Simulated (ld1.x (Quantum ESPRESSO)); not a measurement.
# Cerium: generating and testing a PAW potential

Task: generate the file, and judge it by its errors in other configurations, its logarithmic derivatives, its ghosts and its cutoff.

Method: ld1.x (Quantum ESPRESSO) 7.5, PBE, scalar-relativistic.

## 1. Settings

Typed settings, in words:

```json
{
  "element": "cerium (Ce, Z = 58)",
  "type": "PAW",
  "frozen core": "[Kr] 4d10",
  "valence charge": "12",
  "reference configuration": "4f1 5s2 5p6 5d1 6s2 6p0",
  "partial waves": "5s (bound): rcut 2.25, rcutus 2.90 bohr; 6s (bound): rcut 2.25, rcutus 2.90 bohr; 5p (bound): rcut 3.00, rcutus 3.25 bohr; 6p (bound, empty): rcut 3.00, rcutus 3.25 bohr; 5d (bound): rcut 1.95, rcutus 2.45 bohr; 5d channel at 0.15 Ry: rcut 1.95, rcutus 2.45 bohr; 4f (bound): rcut 1.40, rcutus 1.80 bohr; 4f channel at 1.8 Ry: rcut 1.40, rcutus 1.80 bohr",
  "local potential": "all-electron potential smoothed inside 1.65 bohr (lloc = -1)",
  "core correction": "Bessel-smoothed model core, default radius (core density twice the valence density)",
  "augmentation charge": "PSQ, inside the norm-conserving radii"
}
```

An earlier all-electron run gives the scale for the radii.

All-electron outer shells of the reference configuration (PBE, scalar-relativistic, ld1.x):

| shell | level (eV) | outermost node (bohr) | outermost maximum (bohr) |
| --- | --- | --- | --- |
| 4p | -211.06 | 0.33 | 0.62 |
| 4d | -110.49 | 0.31 | 0.66 |
| 5s | -40.59 | 0.75 | 1.37 |
| 5p | -23.22 | 0.81 | 1.55 |
| 4f | -5.38 | – | 0.71 |
| 6s | -3.74 | 1.82 | 3.72 |
| 5d | -3.06 | 0.92 | 2.15 |
| 6p | -1.35 | 2.16 | 4.90 |

## 2. Generating the potential

Ce.in

```
 &input
   title='Ce', zed=58., rel=1, dft='PBE', iswitch=3,
   config='[Xe] 4f1 5d1 6s2 6p0',
   nld=4, rlderiv=3.55, eminld=-5.0, emaxld=5.0, deld=0.02
 /
 &inputp
   pseudotype=3, lpaw=.true., tm=.true., lloc=-1, rcloc=1.65,
   nlcc=.true., new_core_ps=.true.,
   which_augfun='PSQ', rmatch_augfun_nc=.true.,
   file_pseudopw='Ce.UPF', file_wfcaegen='ae.wfc', file_wfcncgen='nc.wfc', file_beta='beta', file_chi='chi', file_wfcusgen='us.wfc'
 /
8
5S  1  0   2.00   0.00  2.25  2.90  0.0
6S  2  0   2.00   0.00  2.25  2.90  0.0
5P  2  1   6.00   0.00  3.00  3.25  0.0
6P  3  1   0.00   0.00  3.00  3.25  0.0
5D  3  2   1.00   0.00  1.95  2.45  0.0
5D  3  2   0.00   0.15  1.95  2.45  0.0
4F  4  3   1.00   0.00  1.40  1.80  0.0
4F  4  3   0.00   1.80  1.40  1.80  0.0
 &test
   configts(1)='4f1 5s2 5p6 5d1 6s2 6p0'
 /
```

Run with:

```bash
ld1.x < Ce.in > Ce.out
```

Output in Ce.out (without the banner and most projector matrices):

```text
     Program LD1 v.7.5
     --------------------------- All-electron run ----------------------------

     Ce
     scalar relativistic calculation

     atomic number is 58.00
     dft =PBE   lsd =0 sic =0 latt =0  beta=0.20 tr2=1.0E-14
     Exchange-correlation= PBE
                           (   1   4   3   4   0   0   0)
     mesh =1255 r(mesh) = 100.94310 a.u. xmin = -7.00 dx = 0.01250
     1 Ry =  13.60569312 eV, c = 137.03599908

     n l     nl                  e(Ry)          e(Ha)          e(eV)
     1 0     1S 1( 2.00)     -2959.8822     -1479.9411    -40271.2494
     2 0     2S 1( 2.00)      -473.9186      -236.9593     -6447.9906
     2 1     2P 1( 6.00)      -424.4245      -212.2122     -5774.5890
     3 0     3S 1( 2.00)      -102.0511       -51.0255     -1388.4756
     3 1     3P 1( 6.00)       -86.3125       -43.1563     -1174.3417
     4 0     4S 1( 2.00)       -20.6496       -10.3248      -280.9523
     4 1     4P 1( 6.00)       -15.5126        -7.7563      -211.0600
     3 2     3D 1(10.00)       -63.9638       -31.9819      -870.2723
     5 0     5S 1( 2.00)        -2.9833        -1.4916       -40.5896
     5 1     5P 1( 6.00)        -1.7070        -0.8535       -23.2249
     4 2     4D 1(10.00)        -8.1205        -4.0602      -110.4850
     4 3     4F 1( 1.00)        -0.3955        -0.1978        -5.3816
     5 2     5D 1( 1.00)        -0.2248        -0.1124        -3.0589
     6 0     6S 1( 2.00)        -0.2752        -0.1376        -3.7445
     6 1     6P 1( 0.00)        -0.0991        -0.0495        -1.3482

     final scf error:  9.3E-15 reached in  34 iterations

     Etot =  -17720.920199 Ry,   -8860.460100 Ha, -241105.402090 eV

     Ekin =   18783.408991 Ry,    9391.704496 Ha,  255561.298541 eV
     Encl =  -42926.196824 Ry,  -21463.098412 Ha, -584040.660919 eV
     Eh   =    6840.264268 Ry,    3420.132134 Ha,   93066.536514 eV
     Exc  =    -418.396635 Ry,    -209.198318 Ha,   -5692.576226 eV

     normalization and overlap integrals

     s(1S/1S) =  1.000000  <r> =   0.0246  <r2> =    0.0008  r(max) =   0.0158
     s(2S/2S) =  1.000000  <r> =   0.1052  <r2> =    0.0131  r(max) =   0.0887
     s(2P/2P) =  1.000000  <r> =   0.0924  <r2> =    0.0104  r(max) =   0.0717
     s(3S/3S) =  1.000000  <r> =   0.2786  <r2> =    0.0887  r(max) =   0.2534
     s(3P/3P) =  1.000000  <r> =   0.2767  <r2> =    0.0887  r(max) =   0.2502
     s(4S/4S) =  1.000000  <r> =   0.6373  <r2> =    0.4581  r(max) =   0.5928
     s(4P/4P) =  1.000000  <r> =   0.6748  <r2> =    0.5175  r(max) =   0.6154
     s(3D/3D) =  1.000000  <r> =   0.2536  <r2> =    0.0758  r(max) =   0.2049
     s(5S/5S) =  1.000000  <r> =   1.5175  <r2> =    2.5863  r(max) =   1.3697
     s(5P/5P) =  1.000000  <r> =   1.7596  <r2> =    3.5093  r(max) =   1.5520
     s(4D/4D) =  1.000000  <r> =   0.7442  <r2> =    0.6422  r(max) =   0.6551
     s(4F/4F) =  1.000000  <r> =   1.1051  <r2> =    1.6272  r(max) =   0.7061
     s(5D/5D) =  1.000000  <r> =   2.9518  <r2> =   10.5529  r(max) =   2.1480
     s(6S/6S) =  1.000000  <r> =   4.3478  <r2> =   21.4049  r(max) =   3.7231
     s(6P/6P) =  1.000000  <r> =   5.9220  <r2> =   40.2248  r(max) =   4.9016

     ------------------------ End of All-electron run ------------------------

     --------------------- Generating PAW atomic setup --------------------

      Generating local potential from pseudized AE potential:
      Matching radius rcloc =   1.6500

      Local pseudo, rcloc= 1.632 Estimated cut-off energy=     9.30 Ry

      Computing core charge for nlcc:

       r > 1.09 : true rho core
      Core charge pseudized with two Bessel functions
      Integrated core pseudo-charge :  21.70
      Wfc-us  5S rcutus= 2.900  Estimated cut-off energy=     6.89 Ry
      Wfc-us  6S rcutus= 2.900  Estimated cut-off energy=    14.02 Ry
      Wfc-us  5P rcutus= 3.286  Estimated cut-off energy=     8.17 Ry
      Wfc-us  6P rcutus= 3.286  Estimated cut-off energy=    15.31 Ry
      Wfc-us  5D rcutus= 2.434  Estimated cut-off energy=    18.96 Ry
      Wfc-us  5D rcutus= 2.434  Estimated cut-off energy=    19.83 Ry
      Wfc-us  4F rcutus= 1.803  Estimated cut-off energy=    49.03 Ry
      Wfc-us  4F rcutus= 1.803  Estimated cut-off energy=    42.26 Ry

     Required augmentation: PSQ   radius:    3.250000

     Q pseudized with Bessel functions
     Expected ecutrho=     287.7933 due to l1=  3   l2=  3

     Estimated PAW energy = -481.606147 Ryd

     The PAW screened D coefficients
     4.86715     5.79128     0.00000     0.00000     0.00000     0.00000
     0.00000     0.00000
     5.79128     5.14464     0.00000     0.00000     0.00000     0.00000
     0.00000     0.00000
     0.00000     0.00000    -0.18587     1.44421     0.00000     0.00000
     0.00000     0.00000
     0.00000     0.00000     1.44421     1.65827     0.00000     0.00000
     0.00000     0.00000
     0.00000     0.00000     0.00000     0.00000     0.38449     0.32025
     0.00000     0.00000
     0.00000     0.00000     0.00000     0.00000     0.32025     0.26797
     0.00000     0.00000
     0.00000     0.00000     0.00000     0.00000     0.00000     0.00000
    -1.25550    -0.05989
     0.00000     0.00000     0.00000     0.00000     0.00000     0.00000
    -0.05989     0.44492

     The PAW descreened D coefficients (US)
     3.06222     0.65418     0.00000     0.00000     0.00000     0.00000
     0.00000     0.00000
     0.65418    -0.87594     0.00000     0.00000     0.00000     0.00000
     0.00000     0.00000
     0.00000     0.00000     3.78373    -0.22098     0.00000     0.00000
     0.00000     0.00000
     0.00000     0.00000    -0.22098    -2.38435     0.00000     0.00000
     0.00000     0.00000
     0.00000     0.00000     0.00000     0.00000     0.35175     0.29132
     0.00000     0.00000
     0.00000     0.00000     0.00000     0.00000     0.29132     0.24223
     0.00000     0.00000
     0.00000     0.00000     0.00000     0.00000     0.00000     0.00000
     7.99020     5.73733
     0.00000     0.00000     0.00000     0.00000     0.00000     0.00000
     5.73733     3.94372

     ------------------- End of pseudopotential generation -------------------

     [... the all-electron block is printed once more ...]


     Computing logarithmic derivative in   3.56380
     Computing logarithmic derivative in   3.56380
     Computing the partial wave expansion
     R is outside the sphere for l=    0 j= 0.00
     R is outside the sphere for l=    0 j= 0.00
     R is outside the sphere for l=    1 j= 0.00
     R is outside the sphere for l=    1 j= 0.00
     R is outside the sphere for l=    2 j= 0.00
     R is outside the sphere for l=    2 j= 0.00
     R is outside the sphere for l=    3 j= 0.00
     R is outside the sphere for l=    3 j= 0.00

     ---------------------- Testing the pseudopotential ----------------------

     Ce
     scalar relativistic calculation

     atomic number is 58.00   valence charge is 12.00
     dft = SLA  PW   PBX  PBC   lsd =0 sic =0 latt =0  beta=0.20 tr2=1.0E-14
     mesh =1255 r(mesh) = 100.94310 xmin = -7.00 dx = 0.01250

     n l     nl             e AE (Ry)        e PS (Ry)    De AE-PS (Ry)
     4 3     4F   1( 1.00)       -0.39554       -0.39572        0.00017
     1 0     5S   1( 2.00)       -2.98328       -2.98337        0.00008
     2 1     5P   1( 6.00)       -1.70700       -1.70705        0.00005
     3 2     5D   1( 1.00)       -0.22482       -0.22484        0.00002
     2 0     6S   1( 2.00)       -0.27522       -0.27522       -0.00000
     3 1     6P   1( 0.00)       -0.09909       -0.09910        0.00001

     eps = 7.7E-15  iter = 14

     Etot =  -17720.920199 Ry,   -8860.460100 Ha, -241105.402090 eV
     Etotps =  -481.606145 Ry,    -240.803073 Ha,   -6552.585419 eV

     Ekin =     138.401470 Ry,      69.200735 Ha,    1883.047926 eV
     Encl =    -264.549369 Ry,    -132.274685 Ha,   -3599.377534 eV
     Ehrt =      62.937805 Ry,      31.468903 Ha,     856.312463 eV
     Ecxc =    -418.396051 Ry,    -209.198026 Ha,   -5692.568275 eV
     (Ecc =     -61.808241 Ry,     -30.904120 Ha,    -840.943956 eV)

     ---------------------- End of pseudopotential test ----------------------
```

Wall time 1.9 s (1 thread, shared host). (Generation and the later configuration tests together.)

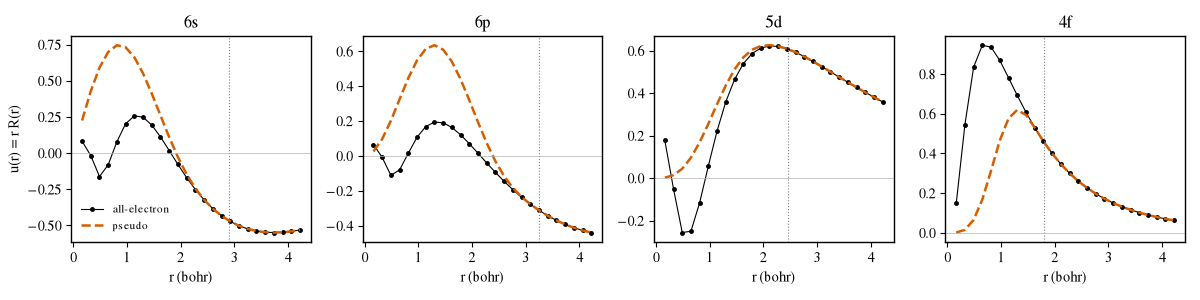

Bound waves of the atom and their pseudo partners (6s, 6p, 5d, 4f), with the matching radii dotted. The curves join 26 sampled radii, too few to resolve the innermost nodes.

## 3. Configuration tests

Ce.test.in

```
 &input
   title='Ce', zed=58., rel=1, dft='PBE', iswitch=2,
   config='[Xe] 4f1 5d1 6s2 6p0'
 /
 &test
   file_pseudo='Ce.UPF', nconf=8,
   configts(1)='4f1 5s2 5p6 5d1 6s2 6p0',
   configts(2)='4f1 5s2 5p6 5d1 6s1 6p0',
   configts(3)='4f1 5s2 5p6 5d1 6s0 6p0',
   configts(4)='4f1 5s2 5p6 5d0 6s0 6p0',
   configts(5)='4f0 5s2 5p6 5d2 6s2 6p0',
   configts(6)='4f2 5s2 5p6 5d0 6s1 6p0',
   configts(7)='4f1 5s2 5p6 5d1 6s0 6p1',
   configts(8)='4f2 5s2 5p6 5d1 6s0 6p0'
 /
```

Run with:

```bash
ld1.x < Ce.test.in > Ce.test.out
```

Ce.test.out, the pseudopotential blocks, each with the warnings that came before it:

```text
     ---------------------- Testing the pseudopotential ----------------------

     Ce
     scalar relativistic calculation

     atomic number is 58.00   valence charge is 12.00
     dft =SLA  PW   PBX  PBC   lsd =0 sic =0 latt =0  beta=0.20 tr2=1.0E-14
     mesh =1255 r(mesh) = 100.94310 xmin = -7.00 dx = 0.01250

     n l     nl             e AE (Ry)        e PS (Ry)    De AE-PS (Ry)
     4 3     4F   1( 1.00)       -0.39554       -0.39572        0.00017
     1 0     5S   1( 2.00)       -2.98328       -2.98337        0.00008
     2 1     5P   1( 6.00)       -1.70700       -1.70705        0.00005
     3 2     5D   1( 1.00)       -0.22482       -0.22484        0.00002
     2 0     6S   1( 2.00)       -0.27522       -0.27522       -0.00000
     3 1     6P   1( 0.00)       -0.09909       -0.09910        0.00001

     eps = 7.7E-15  iter = 14

     Etot =  -17720.920199 Ry,   -8860.460100 Ha, -241105.402089 eV
     Etotps =  -481.606145 Ry,    -240.803073 Ha,   -6552.585420 eV

     Ekin =     138.401470 Ry,      69.200735 Ha,    1883.047929 eV
     Encl =    -264.549370 Ry,    -132.274685 Ha,   -3599.377538 eV
     Ehrt =      62.937805 Ry,      31.468903 Ha,     856.312464 eV
     Ecxc =    -418.396051 Ry,    -209.198026 Ha,   -5692.568275 eV
     (Ecc =     -61.808241 Ry,     -30.904120 Ha,    -840.943956 eV)

     ---------------------- End of pseudopotential test ----------------------

     ---------------------- Testing the pseudopotential ----------------------

     Ce
     [...]
     n l     nl             e AE (Ry)        e PS (Ry)    De AE-PS (Ry)
     4 3     4F   1( 1.00)       -0.82941       -0.83462        0.00521  !
     1 0     5S   1( 2.00)       -3.41721       -3.42328        0.00606  !
     2 1     5P   1( 6.00)       -2.13984       -2.14473        0.00489
     3 2     5D   1( 1.00)       -0.62936       -0.63212        0.00276
     2 0     6S   1( 1.00)       -0.62399       -0.62439        0.00040
     3 1     6P   1( 0.00)       -0.40113       -0.40395        0.00282

     eps = 4.2E-15  iter = 30

     Etot =  -17720.474066 Ry,   -8860.237033 Ha, -241099.332135 eV
     Etotps =  -481.159713 Ry,    -240.579856 Ha,   -6546.511392 eV
     dEtot_ae =       0.446133 Ry
     dEtot_ps =       0.446433 Ry,   Delta E=      -0.000299 Ry

     [...]
     ---------------------- End of pseudopotential test ----------------------

     Warning: n=1, l=0 expected 0 nodes, found 1
     Warning: n=2, l=1 expected 0 nodes, found 1
     ---------------------- Testing the pseudopotential ----------------------

     Ce
     [...]
     n l     nl             e AE (Ry)        e PS (Ry)    De AE-PS (Ry)
     4 3     4F   1( 1.00)       -1.33614       -1.50891        0.17277  !
     1 0     5S   1( 2.00)       -3.92280       -4.00052        0.07772  !
     2 1     5P   1( 6.00)       -2.64115       -2.69704        0.05590  !
     3 2     5D   1( 1.00)       -1.09179       -1.12403        0.03224  !
     2 0     6S   1( 0.00)       -1.01157       -1.02155        0.00998  !
     3 1     6P   1( 0.00)       -0.74086       -0.76927        0.02840  !

     eps = 3.9E-15  iter = 27

     Etot =  -17719.659619 Ry,   -8859.829810 Ha, -241088.251027 eV
     Etotps =  -480.337363 Ry,    -240.168681 Ha,   -6535.322750 eV
     dEtot_ae =       1.260580 Ry
     dEtot_ps =       1.268783 Ry,   Delta E=      -0.008203 Ry

     [...]
     ---------------------- End of pseudopotential test ----------------------
```

5 tests gave no usable energy difference (4f1 5s2 5p6 5d0 6s0 6p0; 4f0 5s2 5p6 5d2 6s2 6p0; 4f2 5s2 5p6 5d0 6s1 6p0; 4f1 5s2 5p6 5d1 6s0 6p1; others); the test run stopped with "negative rho".

The tests as a table, with energies relative to 4f1 5s2 5p6 5d1 6s2 6p0. A star marks tests that logged a warning.

```csv
valence configuration,charge,ΔE all-electron (eV),error AE − PS (meV)
4f1 5s2 5p6 5d1 6s1 6p0,+1,6.070,-4.1
4f1 5s2 5p6 5d1 6s0 6p0 *,+2,17.151,-112
```

## 4. Does it scatter like the atom?

Taken from the files of the generation run. The phase is arctan(r·u′/u) with u = r·R, unwrapped, with energies in Ry. A pole is an energy at which the radial function vanishes at the test radius. The pseudo phase is shifted by a multiple of π to meet the all-electron one at the reference energy. Levels narrower than the energy grid can be missing from the poles. Left out: s, p, where the overlap operator is not positive , so their phases aren't trusted. The last column is the largest difference on the grid between −1 and +1 Ry.

```tsv
channel	radius (bohr)	reference (Ry)	poles AE	poles PS	window around the reference with phases within 0.05 rad (Ry)	largest difference near zero (rad)
d	3.56	-0.22	0.17, 3.86	0.17, 3.77	the whole range	0.000
f	3.56	-0.40	-0.38, 2.25	-0.38, 2.25	below 3.7	0.003
```

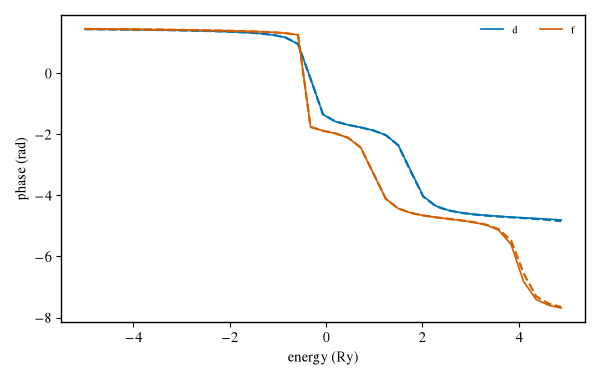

All-electron (solid) and pseudo (dashed) phases against energy.

## 5. Cutoff and ghost test in a Bessel basis

This step uses the generator's waves and projectors in a separate script. Basis: spherical Bessel functions vanishing at 20 bohr, q² up to the cutoff; potential fixed at the reference.

No cutoffs are read. The overlap operator is not positive in s, p (lowest eigenvalue -0.511), so the test is not defined there. The ghost test is not conclusive.

## 6. Outcome

```
                                                quantity                                                                                  value
                                                 cutoffs                                                                         not determined
                                            bound ghosts                                                                         not determined
                            largest test error (AE − PS)  -112 meV, for 4f1 5s2 5p6 5d1 6s0 6p0 (this test logged a warning) (5 tests unsolved)
largest phase difference near zero energy, channels read                                                                              0.003 rad
         lowest eigenvalue of the overlap (Bessel basis)                                                                             -0.511 (p)
               density cutoff estimated by the generator                                                                                 288 Ry
```

**Reading.** The overlap operator is not positive definite in s, p, so a plane-wave run would break down once the basis is large enough. The worst unpolarised test, 4f1 5s2 5p6 5d1 6s0 6p0, is off by 112 meV on 17.2 eV; by total energies transferability rates as poor. The test run broke off, so later configurations gave nothing; the verdict rests on few tests. No cutoffs are read. Ghosts could not be judged. Near zero energy the phases of the channels with partial waves that could be evaluated agree within 0.003 rad. These are tests on the free atom; a crystal test is still owed.
